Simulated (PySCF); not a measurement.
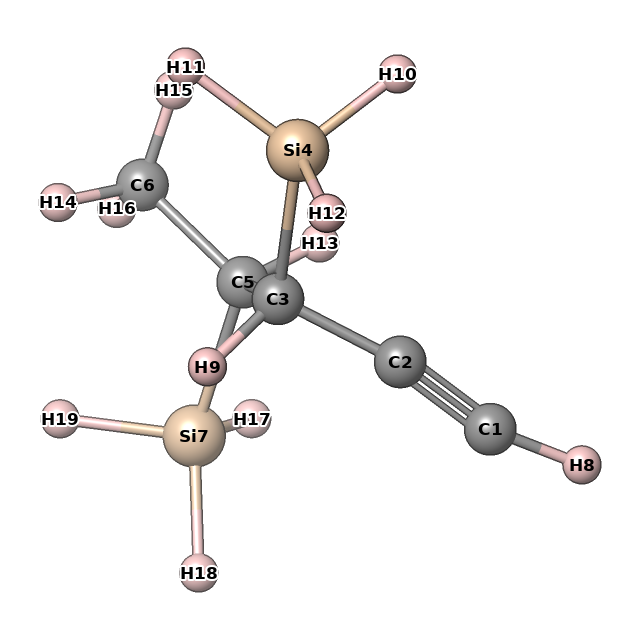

C5 lies behind C3. The molecule seen a little off the C3–C5 bond, C3 in front. Distant atoms are faded towards the background colour. Geometry: a frame of a GFN2-xTB molecular-dynamics simulation, not a minimum.

### What is the torsion angle Si4–C3–C5–Si7? The sign is positive where the front bond must turn clockwise to cover the back bond.

−169°, antiperiplanar (anti). The bonds about C3–C5 are staggered.

Time and hardware: the PBE0/pcSseg-1 NMR shielding run behind this (19 atoms in its input) took 27 s of wall time on one thread of Arm Neoverse V1, with a peak memory of 0.85 GiB. The host was shared with other jobs, which can slow a run.
